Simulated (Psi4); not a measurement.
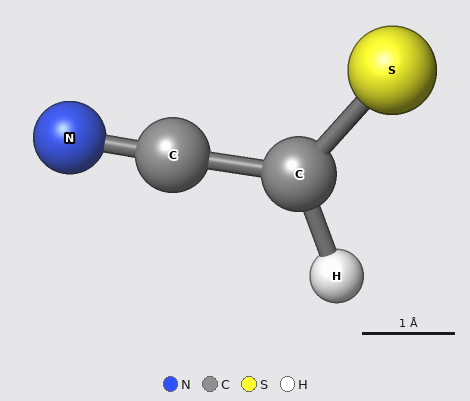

Fig. 1: The input geometry (ball-and-stick view, seen at a tilt).

**Energy and gradient calculation, with input and output: C2HNS**

System: C2HNS, SMILES N#CC=S.
Method: HF/3-21G, RHF (Psi4 1.11).

A bond length was changed on purpose from its optimised value.

### Input file (job.dat)
```
memory 1600 mb

molecule {
  0 1
  N     -1.131064     0.043139     1.774403
  C     -0.522174     0.039889     0.800943
  C      0.218266     0.065769    -0.388817
  S      0.310076     1.389739    -1.325247
  H      0.814090    -0.988550    -0.699310
  symmetry c1
  no_reorient
  no_com
}

set globals {
  basis 3-21G
  reference rhf
  puream true
  e_convergence 1e-09
  d_convergence 1e-08
  scf_type pk
}

e_tot, wfn = gradient('scf', return_wfn=True)
oeprop(wfn, 'WIBERG_LOWDIN_INDICES', 'LOWDIN_CHARGES', 'MULLIKEN_CHARGES', title='SCF')
print_variables()
```

Hardware: 1 thread of AMD EPYC (Zen 3), 64 GiB of memory available, shared host.

Launched with:
```bash
psi4 -n 1 job.dat job.out
```

### Output
```
Psi4 1.11 release

gradient() will perform analytic gradient computation.

   => Loading Basis Set <=

    Name: 3-21G
    Role: ORBITAL
    Keyword: BASIS

         ---------------------------------------------------------
                                   SCF
                              RHF Reference
                        1 Threads,   1525 MiB Core
         ---------------------------------------------------------

  ==> Geometry <==

    Molecular point group: c1
    Full point group: C1

    Geometry (in Angstrom), charge = 0, multiplicity = 1:

       Center              X                  Y                   Z               Mass
    ------------   -----------------  -----------------  -----------------  -----------------
         N           -1.131064000000     0.043139000000     1.774403000000    14.003074004430
         C           -0.522174000000     0.039889000000     0.800943000000    12.000000000000
         C            0.218266000000     0.065769000000    -0.388817000000    12.000000000000
         S            0.310076000000     1.389739000000    -1.325247000000    31.972071174400
         H            0.814090000000    -0.988550000000    -0.699310000000     1.007825032230

  Running in c1 symmetry.

  Rotational constants: A =      0.49001  B =      0.10268  C =      0.08489 [cm^-1]
  Rotational constants: A =  14690.10440  B =   3078.29392  C =   2544.99670 [MHz]
  Nuclear repulsion =  116.664111689101446

  Charge       = 0
  Multiplicity = 1
  Electrons    = 36
  Nalpha       = 18
  Nbeta        = 18

  ==> Algorithm <==

  SCF Algorithm Type is PK.
  DIIS enabled.
  MOM disabled.
  Fractional occupation disabled.
  Guess Type is SAD.
  Energy threshold   = 1.00e-09
  Density threshold  = 1.00e-08
  Integral threshold = 1.00e-12

  ==> Primary Basis <==

  Basis Set: 3-21G
    Blend: 3-21G
    Number of shells: 24
    Number of basis functions: 42
    Number of Cartesian functions: 42
    Spherical Harmonics?: true
    Max angular momentum: 1

  ==> Integral Setup <==

  Using in-core PK algorithm.
   Calculation information:
      Number of atoms:                   5
      Number of AO shells:              24
      Number of primitives:             45
      Number of atomic orbitals:        42
      Number of basis functions:        42

      Integral cutoff                 1.00e-12
      Number of threads:                 1

  Performing in-core PK
  Using 816312 doubles for integral storage.
  We computed 39976 shell quartets total.
  Whereas there are 45150 unique shell quartets.

  ==> DiskJK: Disk-Based J/K Matrices <==

    J tasked:                  Yes
    K tasked:                  Yes
    wK tasked:                  No
    Memory [MiB]:             1144
    Schwarz Cutoff:          1E-12

  Minimum eigenvalue in the overlap matrix is 5.7652648802E-03.
  Reciprocal condition number of the overlap matrix is 1.5443337949E-03.
    Using symmetric orthogonalization.

  ==> Pre-Iterations <==

  SCF Guess: Superposition of Atomic Densities via on-the-fly atomic UHF (no occupation information).

   -------------------------
    Irrep   Nso     Nmo
   -------------------------
     A         42      42
   -------------------------
    Total      42      42
   -------------------------

  ==> Iterations <==

                        Total Energy        Delta E     RMS |[F,P]|

   @RHF iter SAD:  -524.63857408713329   -5.24639e+02   0.00000e+00
   @RHF iter   1:  -525.44959237518844   -8.11018e-01   9.01353e-03 DIIS/ADIIS
   @RHF iter   2:  -525.46667393443988   -1.70816e-02   9.19130e-03 DIIS/ADIIS
   @RHF iter   3:  -525.53142157392085   -6.47476e-02   6.09033e-04 DIIS/ADIIS
   @RHF iter   4:  -525.53219885264900   -7.77279e-04   1.93368e-04 DIIS/ADIIS
   @RHF iter   5:  -525.53225664806155   -5.77954e-05   6.21457e-05 DIIS
   @RHF iter   6:  -525.53226623413275   -9.58607e-06   3.69402e-05 DIIS
   @RHF iter   7:  -525.53226872117045   -2.48704e-06   1.18164e-05 DIIS
   @RHF iter   8:  -525.53226946340078   -7.42230e-07   5.73274e-06 DIIS
   @RHF iter   9:  -525.53226960492975   -1.41529e-07   1.98750e-06 DIIS
   @RHF iter  10:  -525.53226962400754   -1.90778e-08   7.99992e-07 DIIS
   @RHF iter  11:  -525.53226962774704   -3.73950e-09   2.77498e-07 DIIS
   @RHF iter  12:  -525.53226962816541   -4.18368e-10   4.08856e-08 DIIS
   @RHF iter  13:  -525.53226962817291   -7.50333e-12   7.79206e-09 DIIS
  Energy and wave function converged.

  ==> Post-Iterations <==

    Orbital Energies [Eh]
    ---------------------

    Doubly Occupied:

       1A    -91.352160     2A    -15.550513     3A    -11.336597
       4A    -11.257583     5A     -8.950745     6A     -6.625791
       7A     -6.623101     8A     -6.620496     9A     -1.285622
      10A     -1.134156    11A     -0.912153    12A     -0.702844
      13A     -0.599678    14A     -0.581276    15A     -0.555424
      16A     -0.492683    17A     -0.424202    18A     -0.389737

    Virtual:

      19A     -0.010746    20A      0.163764    21A      0.206583
      22A      0.274510    23A      0.310499    24A      0.397684
      25A      0.582488    26A      0.592480    27A      0.696984
      28A      0.704292    29A      0.753234    30A      0.931518
      31A      0.959498    32A      1.020625    33A      1.043236
      34A      1.135143    35A      1.177055    36A      1.239703
      37A      1.454456    38A      1.473991    39A      1.540316
      40A      1.651812    41A      1.945875    42A      3.205763

    Final Occupation by Irrep:
              A
    DOCC [    18 ]
    NA   [    18 ]
    NB   [    18 ]

  @RHF Final Energy:  -525.53226962817291

   => Energetics <=

    Nuclear Repulsion Energy =            116.6641116891014462
    One-Electron Energy =                -953.6032412801113196
    Two-Electron Energy =                 311.4068599628369611
    Total Energy =                       -525.5322696281729122

Computation Completed

Properties will be evaluated at   0.000000,   0.000000,   0.000000 [a0]

Properties computed using the SCF density matrix

 Multipole Moments:

 ------------------------------------------------------------------------------------
     Multipole            Electronic (a.u.)      Nuclear  (a.u.)        Total (a.u.)
 ------------------------------------------------------------------------------------

 L = 1.  Multiply by 2.5417464519 to convert [e a0] to [Debye]
 Dipole X            :          8.0767403           -7.4938790            0.5828612
 Dipole Y            :        -42.4523375           41.9201631           -0.5321744
 Dipole Z            :         12.6370557          -13.2463849           -0.6093292
 Magnitude           :                                                    0.9971053

 ------------------------------------------------------------------------------------

	total time  =          1 seconds =       0.02 minutes

         ------------------------------------------------------------
                                   SCF GRAD
         ------------------------------------------------------------

  ==> Geometry <==

    Molecular point group: c1
    Full point group: C1

    Geometry (in Angstrom), charge = 0, multiplicity = 1:

       Center              X                  Y                   Z               Mass
    ------------   -----------------  -----------------  -----------------  -----------------
         N           -1.131064000000     0.043139000000     1.774403000000    14.003074004430
         C           -0.522174000000     0.039889000000     0.800943000000    12.000000000000
         C            0.218266000000     0.065769000000    -0.388817000000    12.000000000000
         S            0.310076000000     1.389739000000    -1.325247000000    31.972071174400
         H            0.814090000000    -0.988550000000    -0.699310000000     1.007825032230

  Nuclear repulsion =  116.664111689101446

  ==> Basis Set <==

  Basis Set: 3-21G
    Blend: 3-21G
    Number of shells: 24
    Number of basis functions: 42
    Number of Cartesian functions: 42
    Spherical Harmonics?: true
    Max angular momentum: 1

  ==> DirectJKGrad: Integral-Direct SCF Gradients <==

    Gradient:                    1
    J tasked:                  Yes
    K tasked:                  Yes
    wK tasked:                  No
    Integrals threads:           1
    Schwarz Cutoff:          1E-12

  -Total Gradient:
     Atom            X                  Y                   Z
    ------   -----------------  -----------------  -----------------
       1       -0.010694054081     0.001336516282     0.016885019429
       2        0.013278041098     0.005200144553    -0.025255134224
       3       -0.038676957415     0.071399727810     0.018566159023
       4       -0.003533716462    -0.010973526351     0.012245856170
       5        0.039626686858    -0.066962862299    -0.022441900385

	total time  =          0 seconds =       0.00 minutes

Properties will be evaluated at   0.000000,   0.000000,   0.000000 [a0]

Properties computed using the SCF density matrix

  Mulliken Charges: (a.u.)
   Center  Symbol    Alpha    Beta     Spin     Total
       1     N     3.72813  3.72813  0.00000 -0.45626
       2     C     2.83354  2.83354  0.00000  0.33291
       3     C     3.25000  3.25000  0.00000 -0.49999
       4     S     7.83643  7.83643  0.00000  0.32715
       5     H     0.35190  0.35190  0.00000  0.29619

   Total alpha = 18.00000, Total beta = 18.00000, Total charge =  0.00000

  Lowdin Charges: (a.u.)
   Center  Symbol    Alpha    Beta     Spin     Total
       1     N     3.49813  3.49813  0.00000  0.00373
       2     C     3.03879  3.03879  0.00000 -0.07758
       3     C     3.10158  3.10158  0.00000 -0.20315
       4     S     7.94163  7.94163  0.00000  0.11674
       5     H     0.41987  0.41987  0.00000  0.16026

  Total alpha = 18.00000, Total beta = 18.00000, Total charge =  0.00000

  Wiberg Bond Indices using Orthogonal Lowdin Orbitals:

  Irrep: 1 Size: 5 x 5

                 1                   2                   3                   4                   5

    1     0.00000000000000     3.13672028696064     0.06294659895448     0.12452661268362     0.02093988748137
    2     3.13672028696064     0.00000000000000     1.12771320736085     0.07439524979140     0.02417920754562
    3     0.06294659895448     1.12771320736085     0.00000000000000     2.02343290571840     0.87943262364002
    4     0.12452661268362     0.07439524979140     2.02343290571840     0.00000000000000     0.06108289083363
    5     0.02093988748137     0.02417920754562     0.87943262364002     0.06108289083363     0.00000000000000

  Atomic Valences:

 #  #
 Irrep: 1
      1:    3.345133386080112
      2:    4.363007951658503
      3:    4.093525335673745
      4:    2.283437659027046
      5:    0.985634609500634

  Variable Map:
  ----------------------------------------------------------------------------
  "CURRENT ENERGY"           =>    -525.532269628173
  "CURRENT REFERENCE ENERGY" =>    -525.532269628173
  "DD SOLVATION ENERGY"      =>       0.000000000000
  "HF KINETIC ENERGY"        =>     524.790761640940
  "HF POTENTIAL ENERGY"      =>   -1050.323031269113
  "HF TOTAL ENERGY"          =>    -525.532269628173
  "HF VIRIAL RATIO"          =>       2.001412959300
  "NUCLEAR REPULSION ENERGY" =>     116.664111689101
  "ONE-ELECTRON ENERGY"      =>    -953.603241280111
  "PCM POLARIZATION ENERGY"  =>       0.000000000000
  "PE ENERGY"                =>       0.000000000000
  "SCF ITERATION ENERGY"     =>    -525.532269628173
  "SCF ITERATIONS"           =>      13.000000000000
  "SCF TOTAL ENERGY"         =>    -525.532269628173
  "TWO-ELECTRON ENERGY"      =>     311.406859962837

  Array Variable Map:
  ----------------------------------------------------------------------------
  "CURRENT DIPOLE"           =>       0.582861243437 ... -0.609329211394 1 by 3
  "CURRENT GRADIENT"         =>      -0.010694054081 ... -0.022441900385 5 by 3
  "HF TOTAL GRADIENT"        =>      -0.010694054081 ... -0.022441900385 5 by 3
  "SCF DIPOLE"               =>       0.582861243437 ... -0.609329211394 1 by 3
  "SCF TOTAL ENERGIES"       =>    -524.638574087133 ... -525.532269628173 1 by 14
  "SCF TOTAL GRADIENT"       =>      -0.010694054081 ... -0.022441900385 5 by 3

    Psi4 run time: 0:00:01.14
```

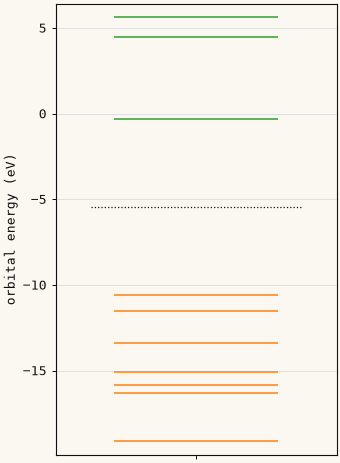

Fig. 2: Orbital energies near the frontier; the dotted line parts filled from empty levels, and levels within 0.02 eV of each other stand side by side. Highest filled −10.61 eV, lowest empty −0.29 eV, 10.32 eV apart.

### Results in brief

| quantity | value |
| --- | --- |
| outcome | converged |
| total energy | −525.532270 hartree |
| basis functions | 42 |
| largest force | 4.283 eV/Å |
| HOMO | −10.61 eV |
| LUMO | −0.29 eV |
| dipole moment | 2.53 D |
| wall time | 2.7 s |
| peak memory | 0.18 GiB |
